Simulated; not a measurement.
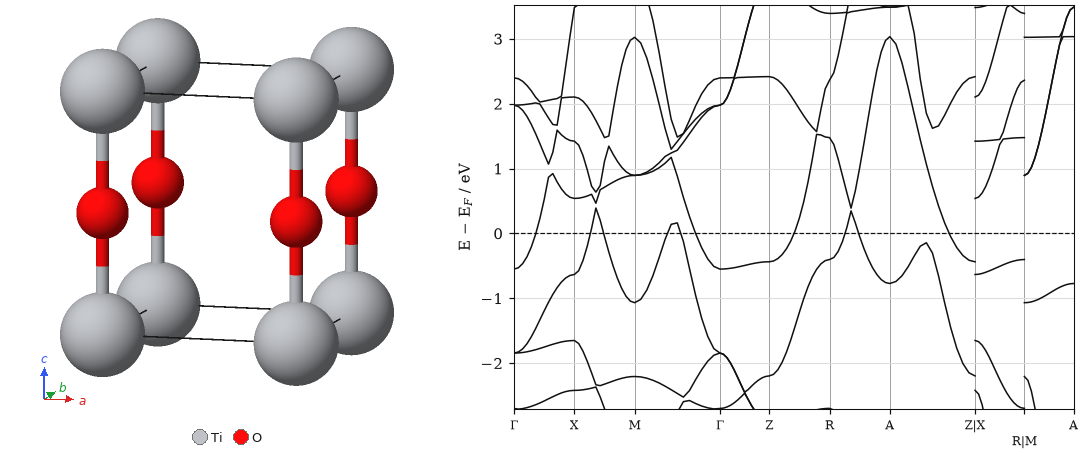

Band structure, beside the structure. Energies are counted from the Fermi level.

System: TiO, space group P4/mmm (No. 123), 2 atoms in the cell.

```cif
data_structure
_symmetry_space_group_name_H-M 'P 1'
_symmetry_Int_Tables_number 1
_cell_length_a 3.0094
_cell_length_b 3.0094
_cell_length_c 3.6804
_cell_angle_alpha 90.000
_cell_angle_beta 90.000
_cell_angle_gamma 90.000
_cell_volume 33.33
loop_
_atom_site_label
_atom_site_type_symbol
_atom_site_fract_x
_atom_site_fract_y
_atom_site_fract_z
_atom_site_occupancy
Ti1 Ti 0.00000 0.00000 0.00000 1
O1 O 0.00000 0.00000 0.50000 1
```

PBE, built-in PAW, no spin polarisation, no spin-orbit coupling, 9×9×7 k mesh, 420 eV cutoff, Fermi-Dirac smearing of 0.05 eV.

### Does this material conduct, going by its bands?

A metal: bands cross the Fermi level along this path.

### Which levels at M lie nearest to the Fermi level?

At M the nearest levels lie 1.07 eV below and 0.89 eV above the Fermi level.

Semilocal functionals often make such compounds metallic where correlation or magnetic order opens a gap, which also shifts bond lengths. The cell was built by a generator and needn't be a form met in nature. Bands are joined in order of energy, so crossings between the computed points show as kinks or gaps.

Timing: the PBE band structure behind this (2 atoms in its input) took 1.9 s (wall time) on 2 threads of Arm Neoverse V2, with a peak memory of 0.32 GiB. Launch command: `dft run input.yaml --threads 2 --pin off --max-ram 5632MiB --backend cpu --events-out ev --progress --plain --runs-dir out`. The host was shared with other jobs. The program was a development build.
